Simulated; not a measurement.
C3H8ClGaO

```yaml
atoms:
  - { symbol: C, position_ang: [1.4219, -1.3464, -2.3065] }
  - { symbol: C, position_ang: [-0.0706, -1.4124, -0.4956] }
  - { symbol: C, position_ang: [-0.1908, 1.2582, 1.9337] }
  - { symbol: Cl, position_ang: [-0.0376, 2.0053, -1.4768] }
  - { symbol: Ga, position_ang: [-0.0813, 0.5012, 0.1154] }
  - { symbol: O, position_ang: [0.1168, -1.6143, -1.8701] }
  - { symbol: H, position_ang: [1.7119, -0.2939, -2.1143] }
  - { symbol: H, position_ang: [2.1633, -2.0097, -1.8143] }
  - { symbol: H, position_ang: [1.4572, -1.5219, -3.3910] }
  - { symbol: H, position_ang: [0.6641, -1.9858, 0.1109] }
  - { symbol: H, position_ang: [-1.0647, -1.8167, -0.2358] }
  - { symbol: H, position_ang: [-1.0131, 1.9888, 1.9815] }
  - { symbol: H, position_ang: [-0.3441, 0.4865, 2.7026] }
  - { symbol: H, position_ang: [0.7458, 1.7964, 2.1527] }
```

Geometry: B3LYP-D3(BJ)/def2-SVP.

Theory: isolated molecule in a Gaussian basis; Kohn-Sham density functional theory, functional PBE0.

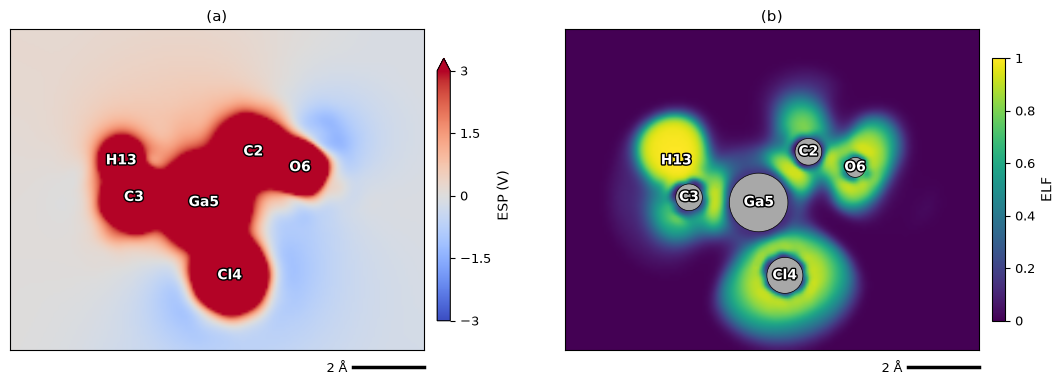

Figure 1. (a) electrostatic potential; (b) ELF on the plane of atoms C3, Ga5 and Cl4. Grey discs cover the atomic cores in the ELF map.

Describe what can be read from this map.

- The plane passes through C, Cl, Ga, O and H nuclei.
- C–O (1.40 Å): the ELF peaks at about 0.90 between the atoms, as expected for a shared but strongly polarised pair.
- C–Ga (1.97 Å): the ELF peaks at about 0.90 in the valence shell of C, 0.7 Å from its nucleus, and is about 0.60 at the midpoint.
- Ga–Cl (2.19 Å): the ELF peaks at about 0.85 in the valence shell of Cl, 0.8 Å from its nucleus, and is about 0.55 at the midpoint.
- C–H (1.10 Å): the ELF climbs to about 1 towards the hydrogen, as it does in any bond to H; a covalent bond by its length.
- The ELF also peaks beside Cl4 and O6, away from the bonds: lone-pair regions.
- In this plane, outside the dense part of the molecule, the potential is most negative (−1.4 V) near O6.

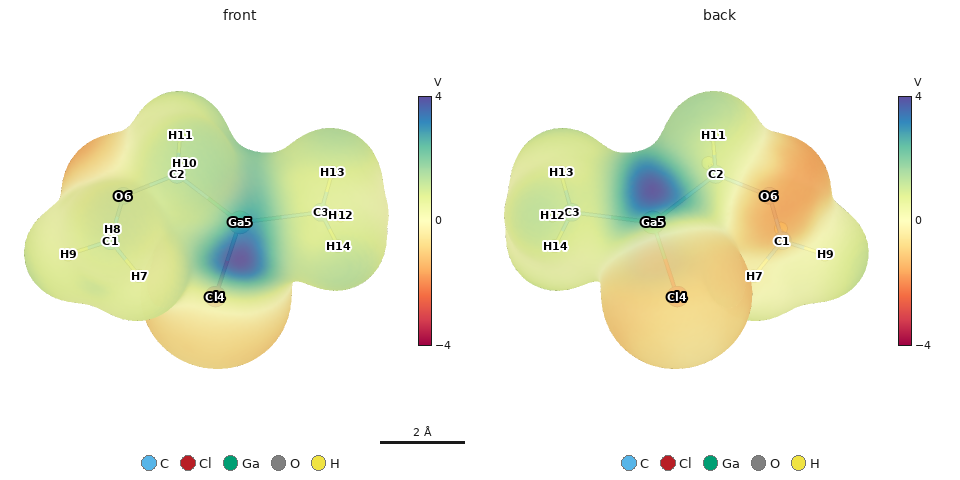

Figure 2. The electrostatic potential painted on the density surface at 0.004 e/bohr³, seen from the front and from behind; the colour scale runs from red (negative) to blue (positive).

Where is the surface potential most negative and most positive?

The most negative region (about −1.6 V) lies over O6, the most positive (about +3.8 V) over Ga5. O6 is a likely acceptor of a hydrogen bond.

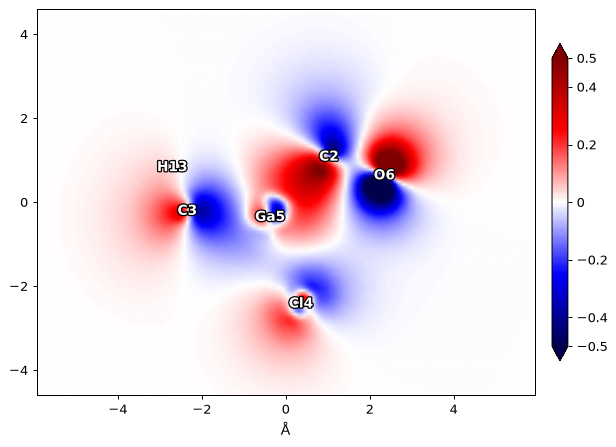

Figure 3. The HOMO on the plane of atoms C2, Ga5 and C3 (values in Å⁻³ᐟ²; the overall sign is arbitrary).

Describe this orbital and give its energy.

It lies mainly on O6 (about 35 %), C2 (about 20 %), Ga5 (about 15 %), C3 (about 10 %) and Cl4 (about 5 %). Its energy is −6.91 eV.

Timing: the run behind this (14 atoms in its input) took 15 s (wall time) on 2 threads of Arm Neoverse V1. Launch command: `dft run input.yaml --threads 2 --pin off --max-ram 5220MiB --events-out events.jsonl --progress --plain --runs-dir runs`. The host was shared, so the time is rough. The program was a development build.
